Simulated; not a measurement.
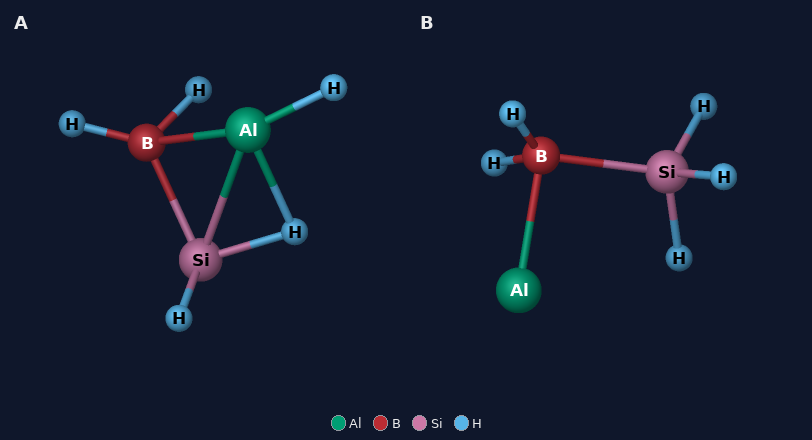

2 stationary structures of one formula. The species is neutral and a spin doublet. Geometries: PBE0-D4/def2-TZVP. Electronic energies: ωB97M-V/def2-TZVPP, without zero-point energy. No frequency run is at hand to confirm each as a minimum. Each is one conformer, not always the lowest.

Which structure is the most stable?

B is lowest (C1); A lies 70.0 kJ/mol above it (C1).

Give E(B) − E(A) in kJ/mol at these levels too: PBE0-D4/def2-TZVP; ωB97M-V/def2-TZVPP; B3LYP-D4/def2-TZVPP; PBE-D4/def2-TZVPP; PBE0-D4/def2-TZVPP; r2SCAN-D4/def2-TZVPP.

```json
{"level": "PBE0-D4/def2-TZVP", "E(B) − E(A) (kJ/mol)": "−59.4"}
{"level": "ωB97M-V/def2-TZVPP", "E(B) − E(A) (kJ/mol)": "−70.0"}
{"level": "B3LYP-D4/def2-TZVPP", "E(B) − E(A) (kJ/mol)": "−72.1"}
{"level": "PBE-D4/def2-TZVPP", "E(B) − E(A) (kJ/mol)": "−53.6"}
{"level": "PBE0-D4/def2-TZVPP", "E(B) − E(A) (kJ/mol)": "−59.3"}
{"level": "r2SCAN-D4/def2-TZVPP", "E(B) − E(A) (kJ/mol)": "−47.9"}
```

Run times: 12 timed runs behind this (inputs of 8 atoms) needed 3.5 to 44 s of wall time each (median 7.8 s), on 2 threads of Arm Neoverse V1. The hosts were shared, and the program was a development build.
